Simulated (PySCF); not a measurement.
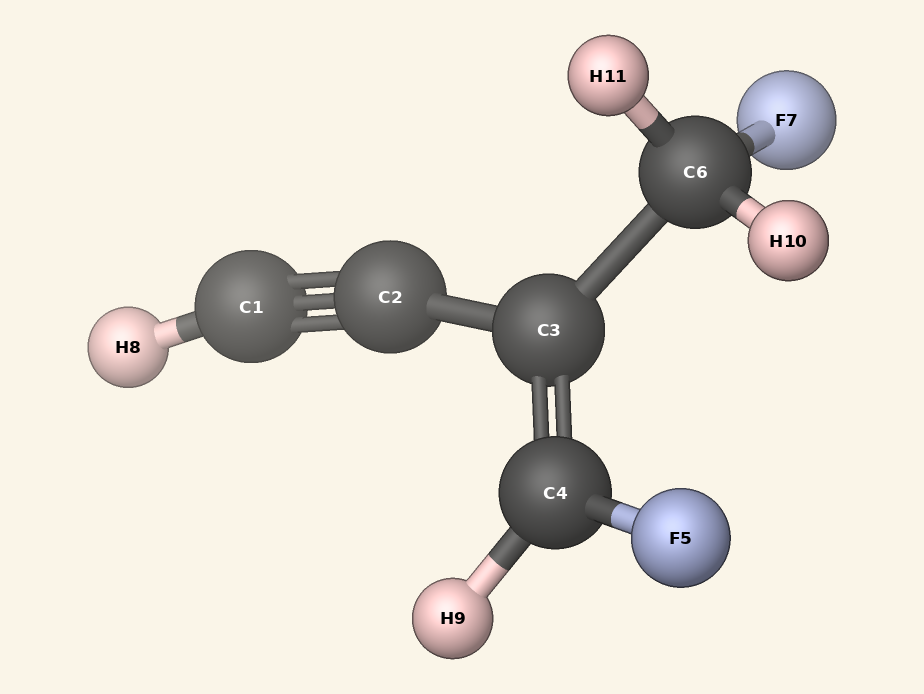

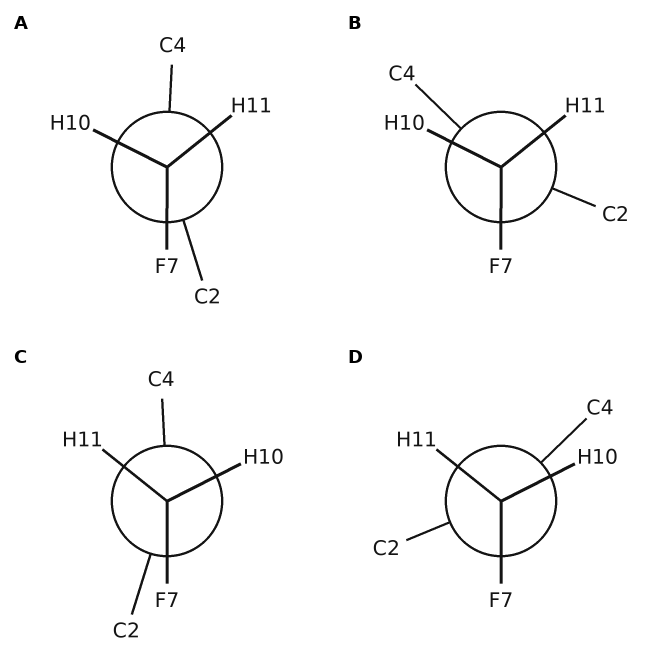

Depth is shown by fading: the farther an atom, the more it takes the colour of the background. Bonds that would overlap in a projection are set slightly apart. Geometry: a frame of a GFN2-xTB molecular-dynamics simulation, not a minimum.

> Which Newman projection shows the view along C6–C3, with C6 in front?

B. The torsion angle F7–C6–C3–C4 is 123°, anticlinal.

Run time: the PBE0/pcSseg-1 NMR shielding run behind this (11 atoms in its input) took 34 s (wall time) on one thread (processor not recorded).
